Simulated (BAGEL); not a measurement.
**RI-MP2/6-31G(d) (density fitting with cc-pvqz-jkfit, spherical functions) run of CHBrCl2 (bromodichloromethane)**

What is the energy change on altering one bond length of CHBrCl2 (bromodichloromethane) at RI-MP2/6-31G* (density fitting with cc-pvqz-jkfit, spherical functions)? 

The calculation is run with BAGEL 1.2.2.

1 further run of the same task is left out (set aside as unsound or not needed).

## Step 1: The structure to begin with

The species is CHBrCl2 (5 atoms), meant as a singlet with charge 0. As SMILES, `ClC(Cl)Br`. The coordinates come from a PBE0-D4/def2-TZVP relaxation.

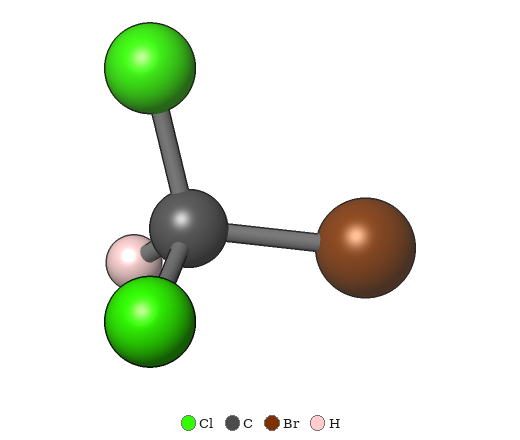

Viewed from a chosen angle; chlorine green, carbon dark grey, bromine brown, hydrogen pink.

## Step 2: The energy at RI-MP2/6-31G(d) (density fitting with cc-pvqz-jkfit, spherical functions)

Input file job.json:

```json
{ "bagel": [

{
  "title": "molecule",
  "basis": "6-31gs.json",
  "df_basis": "cc-pvqz-jkfit",
  "angstrom": true,
  "geometry": [
    { "atom": "Cl", "xyz": [      -0.545310,       0.154210,       1.648620 ] },
    { "atom": "C", "xyz": [       0.079970,       0.086060,       0.011540 ] },
    { "atom": "Cl", "xyz": [       1.215390,      -1.235370,      -0.189200 ] },
    { "atom": "Br", "xyz": [      -1.353490,      -0.018800,      -1.282480 ] },
    { "atom": "H", "xyz": [       0.603440,       1.013890,      -0.188490 ] }
  ]
},

{
  "title": "hf",
  "charge": 0
},

{
  "title": "mp2",
  "charge": 0,
  "ncore": 20
}

]}
```

The basis set 6-31G* is read from a file made from the Basis Set Exchange's data (not shown).

Started as:

```sh
BAGEL_NUM_THREADS=1 BAGEL job.json > job.out
```

The log of the run:

```text
* using 1 threads per process

  ===============================================================
  ===============================================================

  *** Geometry ***

  { "atom" : "Cl", "xyz" : [     -1.030487,      0.291415,      3.115440 ] },
  { "atom" : "C", "xyz" : [      0.151121,      0.162630,      0.021807 ] },
  { "atom" : "Cl", "xyz" : [      2.296754,     -2.334511,     -0.357536 ] },
  { "atom" : "Br", "xyz" : [     -2.557725,     -0.035527,     -2.423536 ] },
  { "atom" : "H", "xyz" : [      1.140336,      1.915974,     -0.356194 ] },

  Number of auxiliary basis functions:      671

  Since a DF basis is specified, we compute 2- and 3-index integrals:
    o Being stored without compression. Storage requirement is 0.038 GB

  Number of basis functions:       84
  Number of electrons      :       76

    * METHOD: MOLECULE                             0.59

  *** RHF ***

  === Nuclear Repulsion ===
   396.6840029717

      * DIIS with orbital gradients will be used.

  === RHF iteration (6-31gs.json) ===
      0      -3529.39212992          0.01132902           0.23
      1      -3529.44556657          0.00822280           0.23
      2      -3529.48218163          0.00113642           0.22
      3      -3529.48396114          0.00024474           0.23
      4      -3529.48405135          0.00008698           0.22
      5      -3529.48406420          0.00002542           0.22
      6      -3529.48406531          0.00000742           0.23
      7      -3529.48406541          0.00000281           0.22
      8      -3529.48406543          0.00000070           0.22
      9      -3529.48406543          0.00000018           0.22
     10      -3529.48406543          0.00000005           0.22
     11      -3529.48406543          0.00000002           0.22
     12      -3529.48406543          0.00000001           0.22
    * SCF iteration converged.

    * Permanent dipole moment:
           (   -0.229634,    -0.433572,     0.107826) a.u.

    * METHOD: HF                                   3.29

  *** RHF ***

  === Nuclear Repulsion ===
   396.6840029717

      * DIIS with orbital gradients will be used.

  === RHF iteration (6-31gs.json) ===
      0      -3529.48406543          0.00000001           0.22
    * SCF iteration converged.

    * Permanent dipole moment:
           (   -0.229635,    -0.433572,     0.107826) a.u.

  === DF-MP2 calculation ===

    * freezing 20 orbitals
    * 3-index integral transformation done
    * assembly done

      MP2 correlation energy:   -0.6431617036      0.09

      MP2 total energy:       -3530.1272271366

    * METHOD: MP2                                  0.55

  ===============================================================
```

It took 4.8 s on 1 thread of Arm Neoverse V2, shared host; peak memory 0.17 GiB.

## Step 3: The distorted shape, same level

Input file mp2.json:

```json
{ "bagel" : [

{
  "title" : "molecule",
  "basis" : "6-31gs.json",
  "df_basis" : "cc-pvqz-jkfit",
  "angstrom" : true,
  "geometry" : [
    { "atom" : "Cl", "xyz" : [      -0.885949,       0.550654,       1.708844 ] },
    { "atom" : "C", "xyz" : [      -0.260669,       0.482504,       0.071764 ] },
    { "atom" : "Cl", "xyz" : [       1.215390,      -1.235370,      -0.189200 ] },
    { "atom" : "Br", "xyz" : [      -1.694129,       0.377644,      -1.222256 ] },
    { "atom" : "H", "xyz" : [       0.262801,       1.410334,      -0.128266 ] }
  ]
},

{ "title" : "hf" },

{ "title" : "mp2", "ncore" : 20 }

]}
```

The basis set 6-31G* is read from a file made from the Basis Set Exchange's data (not shown).

Started as:

```sh
BAGEL_NUM_THREADS=1 BAGEL mp2.json > mp2.out
```

The log of the run:

```text
* using 1 threads per process

  ===============================================================
  ===============================================================

  *** Geometry ***

  { "atom" : "Cl", "xyz" : [     -1.674201,      1.040585,      3.229247 ] },
  { "atom" : "C", "xyz" : [     -0.492593,      0.911800,      0.135614 ] },
  { "atom" : "Cl", "xyz" : [      2.296754,     -2.334511,     -0.357536 ] },
  { "atom" : "Br", "xyz" : [     -3.201440,      0.713644,     -2.309729 ] },
  { "atom" : "H", "xyz" : [      0.496622,      2.665145,     -0.242388 ] },

  Number of auxiliary basis functions:      671

  Since a DF basis is specified, we compute 2- and 3-index integrals:
    o Being stored without compression. Storage requirement is 0.038 GB

  Number of basis functions:       84
  Number of electrons      :       76

    * METHOD: MOLECULE                             0.58

  *** RHF ***

  === Nuclear Repulsion ===
   368.8605314144

      * DIIS with orbital gradients will be used.

  === RHF iteration (6-31gs.json) ===
      0      -3529.28262989          0.01327060           0.23
      1      -3529.33812790          0.01198842           0.22
      2      -3529.42417113          0.00127214           0.22
      3      -3529.42706242          0.00035864           0.22
      4      -3529.42734929          0.00013772           0.22
      5      -3529.42739708          0.00004029           0.22
      6      -3529.42740110          0.00001204           0.22
      7      -3529.42740144          0.00000443           0.22
      8      -3529.42740150          0.00000181           0.22
      9      -3529.42740151          0.00000091           0.22
     10      -3529.42740151          0.00000038           0.22
     11      -3529.42740151          0.00000015           0.22
     12      -3529.42740151          0.00000007           0.22
     13      -3529.42740151          0.00000003           0.22
     14      -3529.42740151          0.00000001           0.22
    * SCF iteration converged.

    * Permanent dipole moment:
           (    0.480310,    -1.013790,     0.016288) a.u.

    * METHOD: HF                                   3.68

  *** RHF ***

  === Nuclear Repulsion ===
   368.8605314144

      * DIIS with orbital gradients will be used.

  === RHF iteration (6-31gs.json) ===
      0      -3529.42740151          0.00000000           0.22
    * SCF iteration converged.

    * Permanent dipole moment:
           (    0.480311,    -1.013790,     0.016287) a.u.

  === DF-MP2 calculation ===

    * freezing 20 orbitals
    * 3-index integral transformation done
    * assembly done

      MP2 correlation energy:   -0.6503379615      0.09

      MP2 total energy:       -3530.0777394733

    * METHOD: MP2                                  0.54

  ===============================================================
```

It took 5.1 s on 1 thread of Arm Neoverse V2, shared host; peak memory 0.17 GiB.

## Step 4: What came out

Level: RI-MP2/6-31G* (density fitting with cc-pvqz-jkfit, spherical functions), 20 core orbitals frozen.

| quantity | value |
| --- | --- |
| first shape: total energy | -3530.12723 Eh |
| first shape: correlation energy (20 core orbitals frozen) | -643.2 mEh |
| distorted shape: total energy | -3530.07774 Eh |
| distorted shape: correlation energy (20 core orbitals frozen) | -650.3 mEh |
| energy change with the C2–Cl3 bond stretched from 1.754 to 2.280 Å | 1.347 eV |

With the C2–Cl3 bond stretched from 1.754 to 2.280 Å the energy rises by 1.35 eV (31 kcal/mol). The first shape isn't relaxed at this level, so the change isn't measured from a minimum.
